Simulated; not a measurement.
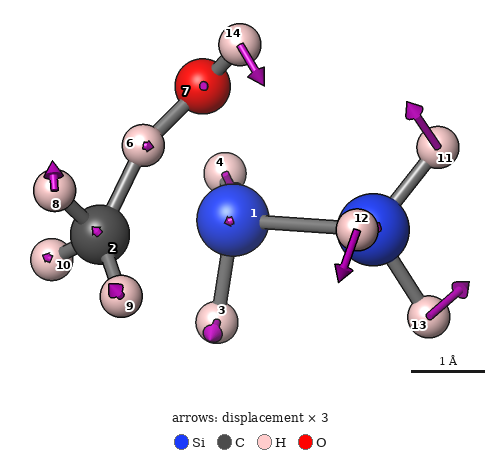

This is a constrained relaxation of CH10OSi2. The starting structure is drawn; purple arrows show the displacements, 3 times their true length. The two geometries are superimposed by the best rigid fit.

The picture is a ball-and-stick view, seen at a tilt.

The reaction that was planned forms Si1–O7, C2–H6 and breaks Si1–C2, H6–O7 (atoms numbered from 1 in input order).

All numbers below come from RKS PBE0-D4/def2-SVP.

The input:
```yaml
crystal:
  periodic: [false, false, false]
  atoms:
    - {symbol: Si, position_ang: [-0.741200, -0.360200, -0.338500]}
    - {symbol: C, position_ang: [0.806700, -1.474800, 0.708600]}
    - {symbol: H, position_ang: [-0.607000, -1.363600, -1.448000]}
    - {symbol: H, position_ang: [-2.125000, -0.660100, 0.022400]}
    - {symbol: Si, position_ang: [-0.030500, 1.607900, -1.303100]}
    - {symbol: H, position_ang: [0.164200, -0.460400, 1.370800]}
    - {symbol: O, position_ang: [-0.684000, 0.412700, 1.514800]}
    - {symbol: H, position_ang: [1.346800, -1.436400, 1.666200]}
    - {symbol: H, position_ang: [1.583900, -1.397200, -0.045300]}
    - {symbol: H, position_ang: [0.377700, -2.469100, 0.661200]}
    - {symbol: H, position_ang: [-0.864700, 2.749800, -0.910600]}
    - {symbol: H, position_ang: [1.340700, 1.995000, -0.933800]}
    - {symbol: H, position_ang: [-0.072400, 1.548600, -2.762900]}
    - {symbol: H, position_ang: [-0.495300, 1.308000, 1.798200]}
basis:
  gaussian: {orbitals: def2-SVP}
hamiltonian: {xc: pbe0, dispersion: d4}
relax: {f_tol: 0.04, max_steps: 150, escape_saddle: false, constraints: [{distance: [0, 6]}, {distance: [1, 5]}, {distance: [0, 1]}, {distance: [5, 6]}]}
```

Launched with:
```bash
dft run in.yaml --threads 8 --pin off --events-out ev --progress --plain --max-ram 19148MiB
```

Which element moves most?

Answer. Hydrogen: up to 0.32 Å, against 0.06 Å for silicon.

What did the optimiser do to the structure, and how much energy did it gain?

Answer. The energy falls by 4.22 kcal/mol in 9 geometry steps. The largest force component left free by the constraints goes from 0.7 to 0.035 eV/Å. H13 moves most after the best rigid fit: 0.32 Å. By element the largest moves are H 0.32 Å, Si 0.06 Å, C 0.06 Å, O 0.04 Å. Near-neighbour distances that change, for instance: Si1–H6 1.937 → 1.893 Å, Si1–Si5 2.304 → 2.348 Å, Si5–H13 1.462 → 1.496 Å, Si5–H11 1.468 → 1.501 Å. Among the angles between lasting bonds that change: H6–O7–H14 124.3° → 115.2°, Si1–Si5–H12 114.0° → 107.8°, H4–Si1–Si5 124.8° → 119.9°.

The PBE0-D4/def2-SVP run behind this (14 atoms in its input) took 11 s on 8 threads of Arm Neoverse V1. The host was shared with other jobs. The program was a development build.
